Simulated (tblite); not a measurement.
## C3H4F3: frequency calculation

C3H4F3, multiplicity 2, computed with GFN2-xTB harmonic vibrations, gas phase (tblite 0.8.0).

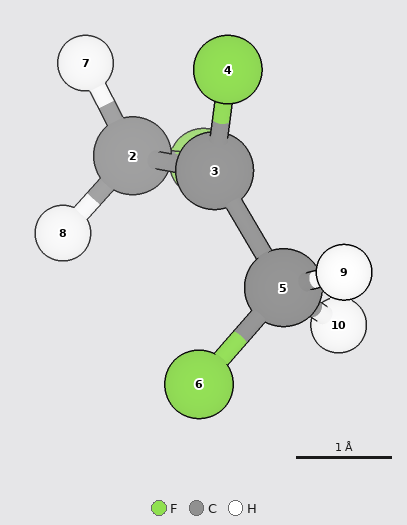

*The input geometry (ball-and-stick view, seen at a tilt; atoms are numbered from 1 in the order of the input).*

**The input**
```
{"job": {"kind": "ir", "xc": "GFN2-xTB", "basis": "xTB"}, "charge": 0, "multiplicity": 2}
F      0.655817    -1.564400     1.292093
C      1.062541    -0.394169     0.657081
C     -0.088152     0.491337     0.400318
F     -0.133947     1.658805     1.067217
C     -1.194117     0.195312    -0.528865
F     -0.740392     0.162312    -1.844557
H      1.790272     0.087350     1.315529
H      1.535597    -0.725804    -0.277213
H     -1.966766     0.967136    -0.479330
H     -1.620085    -0.801165    -0.348969
```

The first line tells a small driver script what to run in tblite; the rest is the geometry in Å.

Launched with:
```bash
OMP_NUM_THREADS=1 python <driver script> task.json out
```

**The program's output**
```
mode    cm-1     km/mol
  1      34.7     12.39
  2      51.1      6.44
  3      94.3     13.02
  4     222.0      6.18
  5     377.2      6.56
  6     412.1      0.01
  7     501.9     25.80
  8     814.2     11.07
  9     907.8     30.81
 10     922.4    108.39
 11     928.9     46.96
 12     948.9     17.32
 13    1165.7     11.55
 14    1187.8      5.66
 15    1261.8     34.96
 16    1268.4      0.39
 17    1275.3     10.29
 18    1331.8     71.32
 19    1392.5     14.17
 20    1397.3      6.85
 21    2894.8      7.27
 22    2896.2      1.28
 23    2976.1      7.96
 24    2976.8      7.91
ZPE 168.914  H(298)-E 189.843  G(298)-E 86.207 kJ/mol  S 347.60 J/(mol K)
```

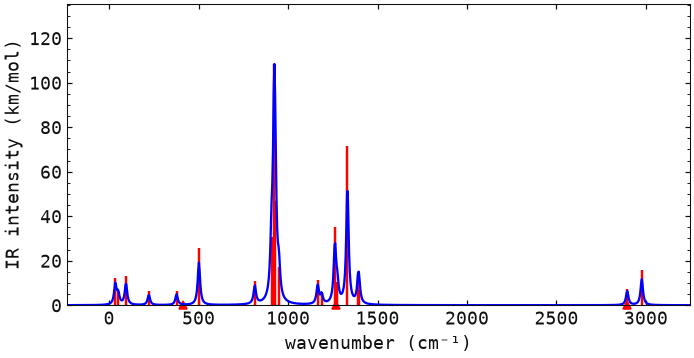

*Harmonic infrared spectrum, unscaled: sticks (degenerate modes added up, dark ones marked on the axis) with a Lorentzian envelope of 16 cm⁻¹ full width, scaled to the tallest stick.*

24 modes from 35 to 2977 cm⁻¹, none imaginary. The strongest line is at 922 cm⁻¹ (108 km/mol).

**Key numbers**

```csv
quantity,value
outcome,converged
total energy,−614.3737 eV
zero-point energy,40.3710 kcal/mol
hardware,"1 CPU thread, shared host"
peak memory,0.53 GiB
```

Run time: the GFN2-xTB harmonic vibrations run behind this (10 atoms in its input) took 0.4 s of wall time on one thread of Arm Neoverse N1. The machine was shared, so the time is rough.
